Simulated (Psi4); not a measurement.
# CAM-B3LYP/def2-TZVP run of HNO2 (SMILES O=NO)

Aim: the vertical ionisation energy of HNO2 at CAM-B3LYP/def2-TZVP, from 2 runs. 

Program for the calculation: Psi4 1.11.

## 1. The system as given

The species is HNO2 (4 atoms), meant as a singlet with charge 0. SMILES: `O=NO`. The shape is that of a PBE0-D4/def2-TZVP optimisation.

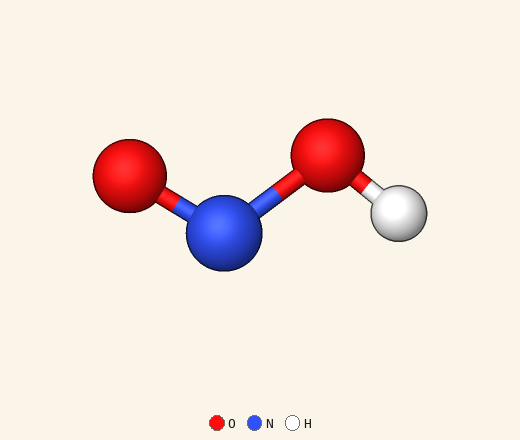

Viewed from a chosen angle; oxygen red, nitrogen blue, hydrogen white.

## 2. Energy and forces at CAM-B3LYP/def2-TZVP

run.py reads:

```python
import psi4

psi4.set_memory('2200 MB')
psi4.set_num_threads(1)
psi4.core.set_output_file('output.dat', False)

molecule = psi4.geometry("""
0 1
O      0.413650     0.047230     1.437260
N      0.320150    -0.419400     0.377370
O     -0.362650     0.434660    -0.492650
H     -0.371140    -0.062490    -1.321980
units angstrom
symmetry c1
""")

options = {'reference': 'rks', 'puream': True, 'e_convergence': 1e-09, 'd_convergence': 1e-08, 'scf_type': 'pk', 'dft_radial_points': 99, 'dft_spherical_points': 590}
psi4.set_options(options)

result, w = psi4.gradient("cam-b3lyp/def2-TZVP", molecule=molecule, return_wfn=True)
psi4.oeprop(w, "QUADRUPOLE", "WIBERG_LOWDIN_INDICES", "MAYER_INDICES")
print('gradient / Eh bohr^-1')
print(result.np.round(6))
print(f'energy = {w.energy():.10f} Eh')
for k, v in sorted(psi4.core.scalar_variables().items()):
    print(f'{k:45s} {v:18.10f}')
```

The run is started by

```console
$ python run.py
```

output.dat:

```text
[...]
  Running in c1 symmetry.
[...]
  Nuclear repulsion =   70.553867106049779
[...]
  Multiplicity = 1
[...]
  Nalpha       = 12
  Nbeta        = 12
[...]
    Number of basis functions: 99
[...]
   @RKS iter   1:  -205.61110113127302   -3.68919e-01   5.98965e-03 ADIIS/DIIS
[...]
   @RKS iter  11:  -205.72581116817739   -1.92983e-11   7.25308e-09 DIIS
[...]
    Orbital Energies [Eh]
    ---------------------
    Doubly Occupied:
       1A    -19.286656     2A    -19.277586     3A    -14.584852
       4A     -1.331015     5A     -1.155977     6A     -0.772706
       7A     -0.655826     8A     -0.595608     9A     -0.595254
      10A     -0.498034    11A     -0.431330    12A     -0.355580
[...]
  @RKS Final Energy:  -205.72581116817739
   => Energetics <=
    Nuclear Repulsion Energy =             70.5538671060497791
    One-Electron Energy =                -421.1510777404315036
    Two-Electron Energy =                 162.8202145545656379
    DFT Exchange-Correlation Energy =     -17.9488150883613002
    Empirical Dispersion Energy =           0.0000000000000000
    VV10 Nonlocal Energy =                  0.0000000000000000
    Total Energy =                       -205.7258111681773869
[...]
  -Total Gradient:
     Atom            X                  Y                   Z
    ------   -----------------  -----------------  -----------------
       1        0.000159078424     0.000514399480     0.001353235268
       2       -0.000340817300    -0.000581321643    -0.002059185656
       3       -0.000275436591     0.000052019844    -0.000823030757
       4        0.000459412295     0.000014396465     0.001535527161
[...]
 Multipole Moments:
 ------------------------------------------------------------------------------------
     Multipole            Electronic (a.u.)      Nuclear  (a.u.)        Total (a.u.)
 ------------------------------------------------------------------------------------
 L = 1.  Multiply by 2.5417464519 to convert [e a0] to [Debye]
 Dipole X            :          0.3525058           -0.4475488           -0.0950430
 Dipole Y            :         -0.2220633           -0.0906441           -0.3127074
 Dipole Z            :          0.8019602           -1.6187798           -0.8168196
 Magnitude           :                                                    0.8797803
 L = 2.  Multiply by 1.3450342976 to convert [e a0^2] to [Debye ang]
 Quadrupole XX       :        -23.2230136           10.9357497          -12.2872639
 Quadrupole XY       :          8.3274963           -7.5074382            0.8200581
[...]
```

Standard output:

```text
gradient / Eh bohr^-1
[[ 1.590e-04  5.140e-04  1.353e-03]
 [-3.410e-04 -5.810e-04 -2.059e-03]
 [-2.750e-04  5.200e-05 -8.230e-04]
 [ 4.590e-04  1.400e-05  1.536e-03]]
energy = -205.7258111682 Eh
CURRENT ENERGY                                   -205.7258111682
CURRENT REFERENCE ENERGY                         -205.7258111682
DD SOLVATION ENERGY                                 0.0000000000
DFT FUNCTIONAL TOTAL ENERGY                      -205.7258111682
DFT TOTAL ENERGY                                 -205.7258111682
DFT VV10 ENERGY                                     0.0000000000
DFT XC ENERGY                                     -17.9488150884
GRID ELECTRONS ALPHA                               11.9999999936
GRID ELECTRONS BETA                                11.9999999936
GRID ELECTRONS TOTAL                               23.9999999871
NUCLEAR REPULSION ENERGY                           70.5538671060
ONE-ELECTRON ENERGY                              -421.1510777404
PCM POLARIZATION ENERGY                             0.0000000000
PE ENERGY                                           0.0000000000
SCF ITERATION ENERGY                             -205.7258111682
SCF ITERATIONS                                     11.0000000000
SCF TOTAL ENERGY                                 -205.7258111682
TWO-ELECTRON ENERGY                               162.8202145546
XC GRID RADIAL POINTS                              99.0000000000
XC GRID SPHERICAL POINTS                          590.0000000000
XC GRID TOTAL POINTS                           225159.0000000000
```

Run time: 14 s. Hardware: 1 thread of AMD EPYC 9R45 (Zen 5), shared host; peak memory 1 GiB.

## 3. The doublet cation: the energy at UCAM-B3LYP/def2-TZVP

calc.dat reads:

```
memory 2200 mb

molecule molecule1 {
  1 2
  O
  N 1 r2
  O 2 r3 1 a3
  H 3 r4 2 a4 1 d4

  r2 = 1.161832
  r3 = 1.397344
  a3 = 111.21317
  r4 = 0.966964
  a4 = 102.94714
  d4 = -179.99954
  units angstrom
  symmetry c1
  no_reorient
  no_com
}

set globals {
  basis                def2-TZVP
  reference            uks
  puream               true
  e_convergence        1e-09
  d_convergence        1e-08
  scf_type             pk
  dft_radial_points    99
  dft_spherical_points 590
  maxiter              100
}

result, w = energy("cam-b3lyp", return_wfn=True)
```

The run is started by

```console
$ psi4 -n 1 calc.dat calc.out
```

calc.out:

```text
[...]
  Running in c1 symmetry.
[...]
  Nuclear repulsion =   70.553842733115431
[...]
  Multiplicity = 2
[...]
  Nalpha       = 12
  Nbeta        = 11
[...]
    Number of basis functions: 99
[...]
   @UKS iter   1:  -205.19562165174599    4.65584e-02   5.50956e-03 DIIS/ADIIS
[...]
   @UKS iter  17:  -205.31046072489883   -8.27072e-12   9.50441e-09 DIIS
[...]
   @S^2 Observed:                7.597526802E-01
[...]
    Orbital Energies [Eh]
    ---------------------
    Alpha Occupied:
       1A    -19.716363     2A    -19.646528     3A    -14.975288
       4A     -1.715089     5A     -1.513598     6A     -1.134041
       7A     -1.028771     8A     -0.963996     9A     -0.955441
      10A     -0.858482    11A     -0.771682    12A     -0.752794
    Alpha Virtual:
      13A     -0.390596    14A     -0.189358    15A     -0.152463
      16A     -0.024177    17A      0.056903    18A      0.087566
      19A      0.095605    20A      0.152150    21A      0.188996
      22A      0.204286    23A      0.229516    24A      0.238584
      25A      0.262252    26A      0.301267    27A      0.357253
[...]
  @UKS Final Energy:  -205.31046072489883
   => Energetics <=
    Nuclear Repulsion Energy =             70.5538427331154310
    One-Electron Energy =                -412.5162184827878491
    Two-Electron Energy =                 154.3280444124791870
    DFT Exchange-Correlation Energy =     -17.6761293877055721
    Empirical Dispersion Energy =           0.0000000000000000
    VV10 Nonlocal Energy =                  0.0000000000000000
    Total Energy =                       -205.3104607248988316
[...]
 Multipole Moments:
 ------------------------------------------------------------------------------------
     Multipole            Electronic (a.u.)      Nuclear  (a.u.)        Total (a.u.)
 ------------------------------------------------------------------------------------
 L = 1.  Multiply by 2.5417464519 to convert [e a0] to [Debye]
 Dipole X            :          0.0000013           -0.0000069           -0.0000057
 Dipole Y            :          0.7543320           -0.6550151            0.0993169
 Dipole Z            :         -0.6170249            1.5491681            0.9321432
 Magnitude           :                                                    0.9374193
[...]
```

It took 17 s on 1 thread of AMD EPYC 9R45 (Zen 5), shared host; peak memory 1 GiB.

## 4. Summary of results

At CAM-B3LYP/def2-TZVP:

| quantity | value |
| --- | --- |
| singlet HNO2: total energy | -205.72581 Eh |
| singlet HNO2: dipole moment | 2.24 D |
| singlet HNO2: HOMO energy | -9.68 eV |
| singlet HNO2: LUMO energy | -0.86 eV |
| singlet HNO2: HOMO–LUMO gap | 8.81 eV |
| singlet HNO2: largest force on an atom | 0.111 eV/Å |
| doublet cation: total energy | -205.31046 Eh |
| doublet cation: HOMO energy (highest over α and β) | -20.48 eV |
| doublet cation: LUMO energy (lowest over α and β) | -12.96 eV |
| doublet cation: ⟨S²⟩ | 0.760 |
| vertical ionisation energy (to the doublet cation) | 11.302 eV |

In words: Removing an electron at fixed nuclei costs 11.30 eV (1091 kJ/mol). The negative HOMO energy of the first species, 9.68 eV, lies 1.63 eV below that difference.
